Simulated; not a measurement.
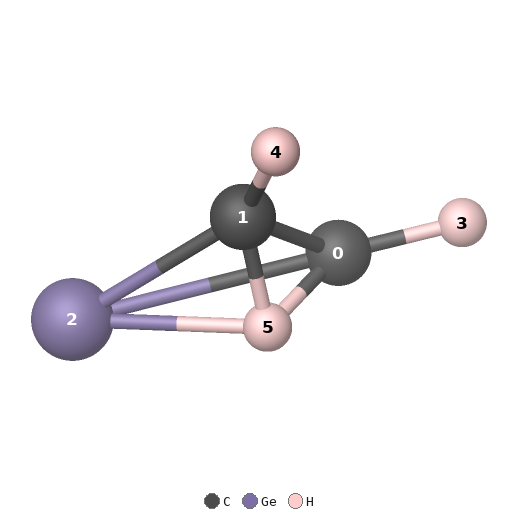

The structure as it stands in the input. Atoms are numbered from 0, in the order of the input.

The calculation was set up as follows.

```yaml
crystal:
  periodic: [false, false, false]
  atoms:
    - {symbol: C, position_ang: [-0.383484, -0.420261, 0.199105]}
    - {symbol: C, position_ang: [0.576991, 0.210257, -0.492879]}
    - {symbol: Ge, position_ang: [0.313036, 1.793278, 0.501651]}
    - {symbol: H, position_ang: [-0.717185, -1.449566, 0.068458]}
    - {symbol: H, position_ang: [1.167219, -0.217745, -1.291560]}
    - {symbol: H, position_ang: [0.454941, 0.093584, 0.553586]}
basis:
  gaussian: {orbitals: def2-SVP}
total_charge: 1
hamiltonian: {xc: pbe, dispersion: d4}
relax: {f_tol: 0.03, max_steps: 250}
```

It was started with:

```sh
dft run in.yaml --threads 2 --pin off --events-out ev --progress --plain --max-ram 4352MiB
```

What the program printed (its end):

```
mean field -58611.77861381 eV, -2153.9431355671 hartree, gradient 1.9e-5 eV, S^2 0.000000; 1 other end points of the search recorded, 0 dependent functions left out
the calculation of the forces begins
reference -58611.77864291 eV, -2153.9431366366 hartree; 23, 23 occupied and 52, 52 virtual orbitals, 841 factors
Total energy: -58611.87040568 eV, -2153.9465088560 hartree
Atom 0 at    -0.026057    -0.461844     0.202647 Å, force    -0.005549     0.000658     0.018150 eV/Å
Atom 1 at     0.607306     0.284056    -0.736879 Å, force    -0.003873     0.012449     0.009480 eV/Å
Atom 2 at     0.543915     1.791546     0.443787 Å, force     0.012615     0.014906    -0.028032 eV/Å
Atom 3 at    -0.317628    -1.530611     0.151764 Å, force    -0.005033    -0.010554    -0.010363 eV/Å
Atom 4 at     0.941302    -0.054474    -1.728922 Å, force     0.003861     0.005243     0.006064 eV/Å
Atom 5 at    -0.337319    -0.019127     1.205964 Å, force    -0.002021    -0.022702     0.004701 eV/Å
Dipole moment:    -0.047904    -0.236414    -0.050458 e Å
```

Timing: the calculation behind this (6 atoms in its input) took 18 s (wall time) on 2 threads of Arm Neoverse V2. The host was shared, and the program was a development build.
